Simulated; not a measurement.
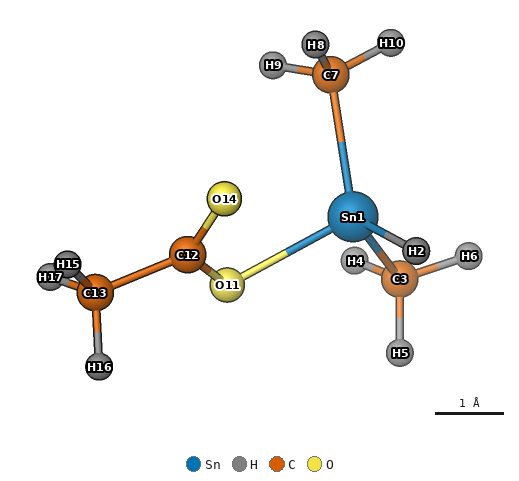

The input geometry of the first run (ball-and-stick view, seen at a tilt; atoms are numbered from 1 in the order of the input). Sticks mark near contacts. Bond lengths as drawn: C–C 1.51 Å, C–H 1.10 to 1.11 Å, C–O 1.24 to 1.32 Å, C–Sn 2.16 to 2.17 Å, H–Sn 1.73 Å and O–Sn 2.13 Å.

## Two runs on C₄H₁₀O₂Sn

System: C₄H₁₀O₂Sn (SnHMe2(OAc)).
Method of the first run: RKS r2SCAN-D4/def2-TZVP.

The geometry comes from this level: PBE-D4/def2-SVP. Text and figures count atoms from 1; the logs count them from 0 in places.

Input file, the first run:
```yaml
crystal:
  periodic: [false, false, false]
  atoms:
    - {symbol: Sn, position_ang: [0.742587, 0.710429, 0.589887]}
    - {symbol: H, position_ang: [0.841174, 0.606512, 2.313421]}
    - {symbol: C, position_ang: [2.706996, 0.559396, -0.315754]}
    - {symbol: H, position_ang: [2.606960, 0.541749, -1.417867]}
    - {symbol: H, position_ang: [3.203046, -0.371980, 0.017509]}
    - {symbol: H, position_ang: [3.328790, 1.427361, -0.020896]}
    - {symbol: C, position_ang: [-0.406090, 2.331822, -0.252639]}
    - {symbol: H, position_ang: [-1.342591, 2.449856, 0.322035]}
    - {symbol: H, position_ang: [-0.648689, 2.078565, -1.303310]}
    - {symbol: H, position_ang: [0.184638, 3.268685, -0.232964]}
    - {symbol: O, position_ang: [0.027084, -1.147322, -0.175756]}
    - {symbol: C, position_ang: [-1.203149, -1.234820, 0.287435]}
    - {symbol: C, position_ang: [-1.956992, -2.481042, -0.119482]}
    - {symbol: O, position_ang: [-1.692484, -0.348197, 1.003155]}
    - {symbol: H, position_ang: [-2.968452, -2.480531, 0.322067]}
    - {symbol: H, position_ang: [-1.398021, -3.380024, 0.207721]}
    - {symbol: H, position_ang: [-2.024799, -2.530458, -1.224562]}
basis:
  gaussian: {orbitals: def2-TZVP, initial_orbitals: start.molden}
hamiltonian: {xc: r2scan, dispersion: d4}
scf: {omitted_lower_state_checks: [starts]}
output: {orbitals: {seedname: orbitals}}
```

Command:
```bash
dft run in.yaml --threads 2 --pin off --events-out ev --progress --plain --max-ram 32768MiB --backend cuda --devices 0, --max-vram 18GiB
```

Hardware: 2 CPU threads, shared host.

Output (the first run):
```
Functional definition: r2SCAN
  parameter k0 = 0.174
  parameter k1 = 0.065
  parameter a1 = 4.9479
  exchange = r2scan_x(k0 = k0, k1 = k1, a1 = a1)
  correlation = r2scan_c
these checks for a lower state are left out or cut short: starts
1850 factors; their error is unknown
mean field evaluation 1: about -14238.9314 eV, gradient 6.4e0 eV
mean field evaluation 2: about -14238.9932 eV, gradient 6.3e-2 eV
mean field evaluation 4: about -14238.9550 eV, gradient 4.1e-4 eV
mean field -14238.95504498 eV, -523.2719463925 hartree, gradient 1.5e-5 eV, S^2 0.000000; 0 other end points of the search recorded, 0 dependent functions left out
reference -14238.95506191 eV, -523.2719470148 hartree; 36, 36 occupied and 260, 260 virtual orbitals, 1850 factors
Total energy: -14239.05605135 eV, -523.2756583084 hartree
Checks for a lower state left out: starts
```

The second run used a changed input.

The two runs side by side:

| quantity | the first run | the second run |
| --- | --- | --- |
| outcome | converged | converged |
| total energy (hartree) | −523.275658 | −523.081732 |
| HOMO (eV) | −6.42 | −1.25 |
| LUMO (eV) | −0.54 | −5.85 |
| basis functions | 296 | 296 |
| ⟨S²⟩ | – | 2.011 |
| wall time (shared host) | 6.5 s | 11 s |

Which change of the input explains these differences?

The change (lines with − go, lines with + come):
```diff
+magnetization: {spin_polarized: true, initial_magnetization: 2}
```

With the same method and basis, the second run lies 121.7 kcal/mol higher. The HOMO goes from −6.42 to −1.25 eV. The LUMO goes from −0.54 to −5.85 eV. Where the LUMO lies below the HOMO, the two belong to different spins, or the levels aren't filled from the bottom.

Output (the second run):
```
Functional definition: r2SCAN
  parameter k0 = 0.174
  parameter k1 = 0.065
  parameter a1 = 4.9479
  exchange = r2scan_x(k0 = k0, k1 = k1, a1 = a1)
  correlation = r2scan_c
these checks for a lower state are left out or cut short: starts
1850 factors; their error is unknown
mean field evaluation 1: about -14233.6382 eV, gradient 4.9e0 eV
mean field evaluation 2: about -14233.7157 eV, gradient 1.3e-1 eV
mean field evaluation 4: about -14233.6780 eV, gradient 9.5e-3 eV
mean field evaluation 8: about -14233.6780 eV, gradient 2.4e-5 eV
mean field evaluation 16: about -14233.6780 eV, gradient 4.1e-6 eV
mean field -14233.67803940 eV, -523.0780200143 hartree, gradient 4.1e-6 eV, S^2 2.011412; 0 other end points of the search recorded, 0 dependent functions left out
reference -14233.67806294 eV, -523.0780208796 hartree; 37, 35 occupied and 259, 261 virtual orbitals, 1850 factors
Total energy: -14233.77905239 eV, -523.0817321732 hartree
Checks for a lower state left out: starts
```

Hardware used for the timed runs behind this: one NVIDIA H100 GPU, with 2 threads of AMD EPYC 7R13. The machines and some GPUs were shared with other jobs. The program was a development build.
